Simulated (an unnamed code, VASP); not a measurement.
# Si2Sb in two plane-wave programs

Aim: how closely do two programs agree when they are given the same cell, functional and k mesh? The cell is invented: As first built, before any earlier steps moved the atoms (in the runner's words): it takes the YSi2 structure with some of its atoms replaced by other elements, volume scaled by an estimate. It may not be a known or stable phase. The cell is taken from a series of VASP runs on this material, whose earlier steps may have relaxed, scaled or displaced it; both programs get it as it stands. Other levels of theory on this material are compared in a session of their own. Valence electrons are named where the data sets of a main pair hold unlike numbers.

Program: the unnamed code. Level of theory: plane waves, with VASP 6.6.1 beside it; band structure at PBEsol, band structure at r2SCAN and band structure at r2SCAN, spin-orbit coupling. Results are calculated unless marked as measured.

## 1. Starting point

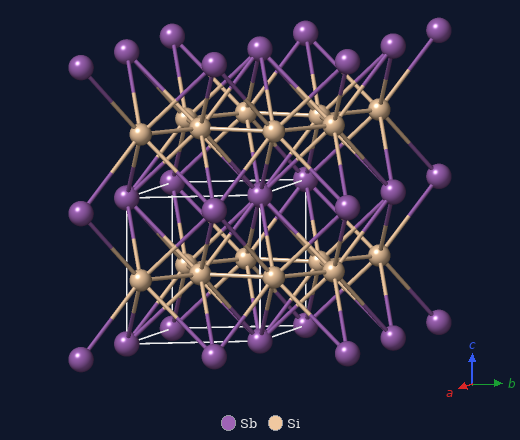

Start, viewed slightly off an axis; antimony purple, silicon light orange. 2×2×2 cells are drawn. Some periodic images of atoms are drawn too.

## 2. The unnamed code: band structure, PBEsol

The unnamed code runs on its default PAW (the set named soft_2) files.

A single point gives forces, pressure and levels at one fixed geometry, so differences don't come from the geometry; what else differs is listed under the comparison.

input.yaml reads:

```yaml
crystal:
  lattice:
    - [4.0565899002, 0.0, 0.0]
    - [-2.0282949501, 3.5131099905, 0.0]
    - [0.0, 0.0, 4.4065027854]
  atoms:
    - { symbol: Sb, position: [0.0, 0.0, 0.0] }
    - { symbol: Si, position: [0.33333333, 0.66666667, 0.5] }
    - { symbol: Si, position: [0.66666667, 0.33333333, 0.5] }
hamiltonian:
  xc: pbesol
  pseudopotentials: { kind: paw }
kpoints:
  mp_grid: { grid: [4, 4, 3] }
  band_path:
    path:
      - [0.0, 0.0, 0.0]
      - [0.13333, 0.0, 0.0]
      - [0.3, 0.0, 0.0]
      - [0.46667, 0.0, 0.0]
      - [0.46667, 0.06667, 0.0]
      - [0.41111, 0.17778, 0.0]
      - [0.35556, 0.28889, 0.0]
      - [0.28889, 0.28889, 0.0]
      - [0.17778, 0.17778, 0.0]
      - [0.06667, 0.06667, 0.0]
      - [0.0, 0.0, 0.03333]
      - [0.0, 0.0, 0.2]
      - [0.0, 0.0, 0.36667]
      - [0.0, 0.0, 0.5]
      - [0.16667, 0.0, 0.5]
      - [0.3, 0.0, 0.5]
      - [0.46667, 0.0, 0.5]
      - [0.46667, 0.06667, 0.5]
      - [0.41111, 0.17778, 0.5]
      - [0.35556, 0.28889, 0.5]
      - [0.28889, 0.28889, 0.5]
      - [0.17778, 0.17778, 0.5]
      - [0.06667, 0.06667, 0.5]
      - [0.5, 0.0, 0.46667]
      - [0.5, 0.0, 0.3]
      - [0.5, 0.0, 0.13333]
      - [0.33333, 0.33333, 0.0]
      - [0.33333, 0.33333, 0.16667]
      - [0.33333, 0.33333, 0.33333]
      - [0.33333, 0.33333, 0.5]
    npoints: 1
scf:
  occupations: { method: gaussian, width: 0.02 }
  n_extra_bands: 7
output:
  forces: true
  stress: true
  eigenvalues: true
```

The run is started by

```
> dft run input.yaml --threads 2 --pin off --max-ram 4608MiB --backend cpu --events-out ev --progress --plain --runs-dir out
```

Numbers of over 12 decimals in the logs are rounded to 6 here.

The program printed:

```text
scf.n_extra_bands = 7 over 12 filled bands (N_el = 23.0): the run solves 19 bands
Engine: dft, aarch64-unknown-linux-gnu
Pseudopotentials: kind: paw
Pseudopotential: Sb, paw, valence charge 15, recommended cutoff 420 eV (normal), Sb.paw
Pseudopotential: Si, paw, valence charge 4, recommended cutoff 420 eV (normal), Si.paw
Functional definition: PBEsol
  exchange = pbesol_x
  correlation = pbesol_c
Crystal: 3 atoms, lattice volume = 62.798 Å³
Basis set: ecut = 420 eV, 1215 PW (Γ), exchange–correlation on 60×60×60 points (8 copies of the dense FFT grid, shifted against one another)
Bands: 19, of which v1, the nominal top of the filled ones, is band 12 counted from 1 (11 counted from 0)
Symmetry: 24 space group operations
Space group: P6/mmm (ITA 191), of the structure as read, at distance tolerance 4.0e-5 Å
k-points: 8 of 48
Non-local potential: Sb, projectors of the file, l = 0: 2, l = 1: 2, l = 2: 2, l = 3: 2
Non-local potential: Si, projectors of the file, l = 0: 2, l = 1: 2, l = 2: 2
PAW form: soft (Blöchl's): semilocal exchange-correlation on the pseudo side does not see the compensation charge
PAW frozen core: Sb, regenerated for the run's functional, and the local potential with it (the file was generated under x = pbe(κ = 0.804, μ = 0.219515), c = pbe(β = 0.066725))
PAW frozen core: Si, regenerated for the run's functional, and the local potential with it (the file was generated under x = pbe(κ = 0.804, μ = 0.219515), c = pbe(β = 0.066725))
PAW one-centre angular grid: Sb, 590 points (default); XC on 64 Gauss nodes
PAW one-centre angular grid: Si, 110 points (default); XC on 64 Gauss nodes
Initial density: superposition of atomic densities (neutral atoms: chi_scale 0, normalization atom), corrected by the library's trained network
Initial wavefunctions: pseudopotential atomic-orbital guess
Functional: x = pbesol(κ = 0.804, μ = 0.123457), c = pbesol(β = 0.046)
SCF iter   1: F=—  HF=-7649.634967 eV  |F-HF|=—  |Δ(HF+E_count)|=         —  Δρ=7.37e-3  dr2=6.50e-2  ethr=1.77e-3  ⟨swp⟩=6.4  Hψ=901  notcnv=0
preconditioner: auto → Resta (q_TF=auto, 2.308 Å⁻¹)  ε∞=3.9  [insulator: Δε(μ)=0.169 eV  Ē_g=9.897 eV  σ=0.020 eV  W_gap=0.66  n_scr=20 (ndim 8)  ℏωp=16.9 eV  f_vac=0.000  D(μ)=19.28/eV (n_scr^D=442)  ε∞_Penn≈3.9]
SCF iter   2: F=—  HF=-7649.619866 eV  |F-HF|=—  |Δ(HF+E_count)|=   1.51e-2  Δρ=3.91e-3  dr2=1.23e-2  ethr=2.83e-4  ⟨swp⟩=2.0  Hψ=244  notcnv=0  defer=16
SCF iter   3: F=—  HF=-7649.616646 eV  |F-HF|=—  |Δ(HF+E_count)|=   3.22e-3  Δρ=9.92e-4  dr2=6.94e-4  ethr=5.36e-5  ⟨swp⟩=3.0  Hψ=214  notcnv=0  defer=17
SCF iter   4: F=—  HF=-7649.616500 eV  |F-HF|=—  |Δ(HF+E_count)|=   1.46e-4  Δρ=1.77e-4  dr2=2.45e-5  ethr=3.02e-6  ⟨swp⟩=2.2  Hψ=233  notcnv=0  defer=17
SCF iter   5: F=—  HF=-7649.616512 eV  |F-HF|=—  |Δ(HF+E_count)|=   1.20e-5  Δρ=4.51e-5  dr2=1.24e-6  ethr=1.06e-7  ⟨swp⟩=1.9  Hψ=175  notcnv=0  defer=17
SCF iter   6: F=-7649.616512 eV  HF=-7649.616512 eV  |F-HF|=6.67e-9  |Δ(HF+E_count)|=   8.10e-8  Δρ=4.27e-6  dr2=1.41e-8  ethr=4.35e-10  ⟨swp⟩=9.8  Hψ=859  notcnv=0
SCF 1 converged in 6 iterations: F = -7649.616512 eV  dr2 = 1.41e-8
  greatest PAW one-centre occupation: 0.996 electrons in one spin orbital (limit 2), on the Sb atom at site 0 (counted from 0), in its partial waves of l = 2
NSCF: frozen V_eff on 30 k-points
SCF converged after 6 iterations
Free energy (F): -7649.616512 eV
Harris-Foulkes:  -7649.616512 eV  (|F-HF|=6.67e-9)
Internal energy: -7649.612703 eV  (E = F + TS)
E sigma→0 (E₀):  -7649.614608 eV
Entropy (-TS):   -0.003809 eV (-1.270 meV/atom)
Fermi energy:    9.654429 eV
--- Per-component energies (eV) ---
  E_band       = -144.745514
  E_kinetic    = 286.390324
  E_local      = -1737.428227  (includes V_loc(G=0)·N_el)
  E_nonlocal   = 415.564660
  E_hartree    = 789.114070
  E_xc         = -247.199543
  E_vxc        = -190.568693  (∫ρ·V_xc dr)
  E_paw        = -5495.875033  (= ΣΔE_a)
  E_vpaw       = -496.928091  (= ΣTr[D̂ρ^β])
  E_aug_tail   = 0.000012  (compensation charges beyond the density's cutoff)
  E_ewald      = -1660.573945
  E_core_change = 0.394978  (= ΣΔE_core)
  E_smearing   = -0.003809  (= −TS)
  E_closure    = -0.000000  (closes the sum)
  Σ components = -7649.616512   (vs F -7649.616512, Δ=0.00e0)
--- Forces (eV/Å), atoms counted from 1 ---
  atom   1  Sb     0.00000000     0.00000000     0.00000000
  atom   2  Si     0.00000000    -0.00000000     0.00000000
  atom   3  Si    -0.00000000     0.00000000    -0.00000000
  max |Σ_I F_I| component: 5.55e-17 eV/Å
--- Stress (GPa, compression-positive) ---
        0.207765       0.000000       0.000000
        0.000000       0.207765      -0.000000
        0.000000      -0.000000      -5.337929
  P = ⅓ Tr σ = -1.6408 GPa (-16.408 kbar)
--- Band table (eV; the first three rows and the last of 8) ---
  k-point 0: bands = [... 8 lower, 6.9478, 6.9478, 8.4869, 8.4869, 8.7849, 12.2535, 14.2788, 14.5592, ... 3 higher]
  k-point 1: bands = [... 8 lower, 7.0766, 8.0907, 9.1442, 9.3613, 9.3613, 11.8730, 11.9184, 11.9184, ... 3 higher]
  k-point 2: bands = [... 8 lower, 5.4590, 5.6267, 7.9245, 10.4862, 11.2063, 11.2223, 13.0680, 13.3168, ... 3 higher]
  k-point 7: bands = [... 8 lower, 3.7990, 5.6349, 6.7707, 9.9589, 11.6746, 12.5826, 13.3455, 14.7260, ... 3 higher]
```

Wall time 3 s (2 threads of Arm Neoverse V2, shared host); peak memory 0.29 GiB; 1.9 s of CPU time.

Reading the cycles: dr2 is the Hartree energy of the density residual (eV), the measure of convergence; HF is the Harris–Foulkes estimate of the energy, which meets the free energy F at convergence.

## 3. VASP: band structure, PBEsol

The same cell, functional, mesh and smearing now go to VASP, with its own data sets.

Lines of VASP's logs that name or quote its potential files are left out.

INCAR reads:

```
SYSTEM = Si2Sb
PREC = Accurate
ENCUT = 400
EDIFF = 1E-06
NELM = 100
ISMEAR = 0
SIGMA = 0.02
LREAL = .FALSE.
ALGO = Normal
GGA = PS
LORBIT = 11
LWAVE = .FALSE.
LCHARG = .FALSE.
KPAR = 4
```

POSCAR reads:

```
Si2Sb
1.0
    4.0565899002      0.0000000000      0.0000000000
   -2.0282949501      3.5131099905      0.0000000000
    0.0000000000      0.0000000000      4.4065027854
Sb Si
1 2
Direct
    0.0000000000      0.0000000000      0.0000000000
    0.3333333300      0.6666666700      0.5000000000
    0.6666666700      0.3333333300      0.5000000000
```

KPOINTS reads:

```
Automatic mesh
0
Gamma
4 4 3
0 0 0
```

KPOINTS_OPT reads:

```
Line mode
16
Line-mode
Reciprocal
  0.00000000   0.00000000   0.00000000 GAMMA
  0.50000000   0.00000000   0.00000000 M

  0.50000000   0.00000000   0.00000000 M
  0.33333333   0.33333333   0.00000000 K

  0.33333333   0.33333333   0.00000000 K
  0.00000000   0.00000000   0.00000000 GAMMA

  0.00000000   0.00000000   0.00000000 GAMMA
  0.00000000   0.00000000   0.50000000 A

  0.00000000   0.00000000   0.50000000 A
  0.50000000   0.00000000   0.50000000 L

  0.50000000   0.00000000   0.50000000 L
  0.33333333   0.33333333   0.50000000 H

  0.33333333   0.33333333   0.50000000 H
  0.00000000   0.00000000   0.50000000 A

  0.50000000   0.00000000   0.50000000 L
  0.50000000   0.00000000   0.00000000 M

  0.33333333   0.33333333   0.00000000 K
  0.33333333   0.33333333   0.50000000 H
```

Potentials, in the order of the species: Sb and Si (PBE family, release 64).

The run is started by

```
> mpirun -np 4 vasp_std
```

The program printed:

```text
[banner, memory and clock lines left out]
running    4 mpi-ranks, on    1 nodes
 distrk:  each k-point on    1 cores,    4 groups
 distr:  one band on    1 cores,    1 groups

 POSCAR found type information on POSCAR SbSi
 POSCAR found :  2 types and       3 ions
|                                                                             |
|               ----> ADVICE to this user running VASP <----                  |
|                                                                             |
|     You enforced a specific xc type in the INCAR file but a different       |
|     [... a line on the potential file left out ...]
|     I HOPE YOU KNOW WHAT YOU ARE DOING!                                     |
|                                                                             |

 LDA part: xc-table for (Slater+PW92), standard interpolation
 POSCAR, INCAR and KPOINTS ok, starting setup
 FFT: planning ... GRIDC
 FFT: planning ... GRID_SOFT
 FFT: planning ... GRID
 WAVECAR not read
 entering main loop
       N       E                     dE             d eps       ncg     rms          rms(c)
DAV:   1     0.273680145020E+02    0.27368E+02   -0.38447E+03   160   0.773E+02
DAV:   2    -0.129734669283E+02   -0.40341E+02   -0.38488E+02   208   0.126E+02
DAV:   3    -0.148498404602E+02   -0.18764E+01   -0.17920E+01   190   0.275E+01
DAV:   4    -0.148778898632E+02   -0.28049E-01   -0.26990E-01   214   0.384E+00
DAV:   5    -0.148782490656E+02   -0.35920E-03   -0.35901E-03   194   0.323E-01    0.484E+00
DAV:   6    -0.146399367974E+02    0.23831E+00   -0.62822E-01   182   0.432E+00    0.268E+00
DAV:   7    -0.146134946097E+02    0.26442E-01   -0.73240E-02   180   0.176E+00    0.114E+00
DAV:   8    -0.146056345815E+02    0.78600E-02   -0.79909E-03   172   0.599E-01    0.114E-01
DAV:   9    -0.146055344827E+02    0.10010E-03   -0.30355E-04   184   0.136E-01    0.678E-02
DAV:  10    -0.146055216527E+02    0.12830E-04   -0.36058E-05   184   0.371E-02    0.445E-03
DAV:  11    -0.146055208888E+02    0.76398E-06   -0.30907E-06   166   0.121E-02
   1 F= -.14605521E+02 E0= -.14603598E+02  d E =-.384652E-02
 Start KPOINTS_OPT (optional k-point list driver)
k-point batch [1-8\144]
       N       E                     dE             ncg
DAV:   1     0.600913109328E+03    0.10349E+03      160
DAV:   2     0.275606049462E+03   -0.32531E+03      240
DAV:   3     0.264936173165E+03   -0.10670E+02      200
DAV:   4     0.264839381853E+03   -0.96791E-01      214
DAV:   5     0.264837972642E+03   -0.14092E-02      222
DAV:   6     0.264837928779E+03   -0.43863E-04      232
DAV:   7     0.264837927792E+03   -0.98730E-06      196
[...]
k-point batch [137-144\144]
       N       E                     dE             ncg
DAV:   1     0.395436261334E+03   -0.25590E+04      160
DAV:   2     0.154135044975E+03   -0.24130E+03      224
DAV:   3     0.146147538105E+03   -0.79875E+01      190
DAV:   4     0.145914515869E+03   -0.23302E+00      270
DAV:   5     0.145912410326E+03   -0.21055E-02      212
DAV:   6     0.145912358853E+03   -0.51474E-04      252
DAV:   7     0.145912356120E+03   -0.27329E-05      226
DAV:   8     0.145912356061E+03   -0.58719E-07      182
```

From OUTCAR (step 3):

```text
ion  position               nearest neighbor table
   1  0.000  0.000  0.000-   2 3.22   3 3.22   2 3.22   3 3.22   3 3.22   3 3.22   2 3.22   2 3.22
                             3 3.22   3 3.22   2 3.22   2 3.22
   2  0.333  0.667  0.500-   3 2.34   3 2.34   3 2.34   1 3.22   1 3.22   1 3.22   1 3.22   1 3.22
                             1 3.22
   3  0.667  0.333  0.500-   2 2.34   2 2.34   2 2.34   1 3.22   1 3.22   1 3.22   1 3.22   1 3.22
                             1 3.22

  LATTYP: Found a hexagonal cell.
 ALAT       =     4.0565899002
 C/A-ratio  =     1.0862578900

 Subroutine GETGRP returns: Found 24 space group operations
 (whereof 24 operations were pure point group operations)

The static configuration has the point symmetry D_6h.

 Found      8 irreducible k-points:

   k-points           NKPTS =      8   k-points in BZ     NKDIM =      8   number of bands    NBANDS=     10

   dimension x,y,z NGX =    28 NGY =   28 NGZ =   30
   dimension x,y,z NGXF=    56 NGYF=   56 NGZF=   60

   ENCUT  =  400.0 eV  29.40 Ry    5.42 a.u.   6.62  6.62  7.19*2*pi/ulx,y,z

   NELECT =      13.0000    total number of electrons

 k-points in reciprocal lattice and weights: Automatic mesh
   0.00000000  0.00000000  0.00000000       0.021
   0.25000000  0.00000000  0.00000000       0.125
   0.50000000  0.00000000  0.00000000       0.062
   0.25000000  0.25000000  0.00000000       0.125
   0.00000000  0.00000000  0.33333333       0.042
   0.25000000  0.00000000  0.33333333       0.250
   0.50000000  0.00000000  0.33333333       0.125
   0.25000000  0.25000000  0.33333333       0.250

 average (electrostatic) potential at core
       1 -84.9223       2 -81.9622       3 -81.9622

 E-fermi :   8.0555

 k-point     1 :       0.0000    0.0000    0.0000
  band No.  band energies     occupation
    ...
      4       5.3473      2.00000
      5       5.3473      2.00000
      6       6.8847      2.00000
      7       6.8847      2.00000
      8       7.1871      2.00000
      9      10.6459      0.00000
     10      12.6841      0.00000

 k-point     2 :       0.2500    0.0000    0.0000
  band No.  band energies     occupation
    ...
      2       0.4258      2.00000
      3       2.4212      2.00000
      4       3.8513      2.00000
      5       4.0243      2.00000
      6       6.3222      2.00000
      7       8.8885      0.00000
      8       9.6091      0.00000
      9       9.6181      0.00000
     10      11.4652      0.00000

 k-point     3 :       0.5000    0.0000    0.0000
  band No.  band energies     occupation
    ...
      4       3.3792      2.00000
      5       5.8421      2.00000
      6       6.3165      2.00000
      7       6.6749      2.00000
      8       7.7976      2.00000
      9       9.7557      0.00000
     10      10.8045      0.00000

  Total        0.1010325      0.1010325     -2.1613125      0.0000000      0.0000000      0.0000000
  in kB        2.5776537      2.5776539    -55.1418396      0.0000000      0.0000000      0.0000000
  external PRESSURE =     -16.6621773 kB  Pullay stress =       0.0000000 kB

  energy-cutoff  :      400.00
  volume of cell :       62.80
      direct lattice vectors                 reciprocal lattice vectors
     4.056589900  0.000000000  0.000000000     0.246512471  0.142324038  0.000000000
    -2.028294950  3.513109990  0.000000000     0.000000000  0.284648076  0.000000000
     0.000000000  0.000000000  4.406502785     0.000000000  0.000000000  0.226937335

 POSITION                                       TOTAL-FORCE (eV/Angst)
 -----------------------------------------------------------------------------------
      0.00000      0.00000      0.00000        -0.000000      0.000000     -0.000000
     -0.00000      2.34207      2.20325        -0.000000     -0.000000      0.000000
      2.02829      1.17104      2.20325         0.000000      0.000000     -0.000000
 -----------------------------------------------------------------------------------
    total drift:                               -0.000000     -0.000000      0.000000

  FREE ENERGIE OF THE ION-ELECTRON SYSTEM (eV)
  ---------------------------------------------------
  free  energy   TOTEN  =       -14.6055208888 eV

  energy  without entropy=      -14.6016743652  energy(sigma->0) =      -14.60359763

 total charge
# of ion       s       p       d       tot
------------------------------------------
    1        1.231   1.059   0.034   2.324
    2        0.839   0.763   0.000   1.603
    3        0.839   0.763   0.000   1.603
--------------------------------------------------
tot          2.910   2.586   0.034   5.530

[... 3 further parts left out ...]
```

The run ends at a pressure of -1.67 GPa.

## 4. Side by side

Known differences besides the potentials themselves: the data sets hold 23 valence electrons in the unnamed code (on its default PAW (the set named soft_2) files) and 13 in VASP; the cutoff is 420 eV in the unnamed code and 400 eV in VASP; the unnamed code makes its cores anew for this functional, VASP keeps those of its PBE data sets; VASP leaves aspherical gradient terms in its spheres out (LASPH is not set), the unnamed code keeps them. Total energies have different zeros and are not compared.

The two programs side by side:

| quantity | unnamed code | VASP | difference |
| --- | --- | --- | --- |
| pressure (GPa) | -1.64 | -1.67 | +0.03 |

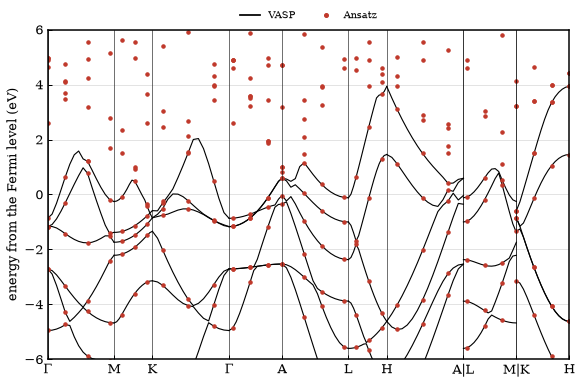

Bands from VASP (lines) and levels from the unnamed code (dots). Dots without a line are higher empty bands that the VASP plot leaves out.

Levels from 3 eV below to 2 eV above the Fermi level differ by 4 meV r.m.s. and 9 meV at most; each VASP level is matched to the nearest of the unnamed code, which flatters the figure a little. The unnamed code's pressure holds a Pulay correction of 0.03 GPa; VASP's holds none.

[end of part 1 of 2]

[Lines on the potential files, build, host, timing and source positions are cut from VASP's logs without a mark.]

[Logs are printed without paths, hosts, clocks, repeated set-up lines and the standing remarks that a program may print on its own settings, such as how far it seeks lower states.]

[Hosts, paths, dates, database ids (printed as entryN), source tags and the programs' standing remarks are cut or masked in the printed files.]
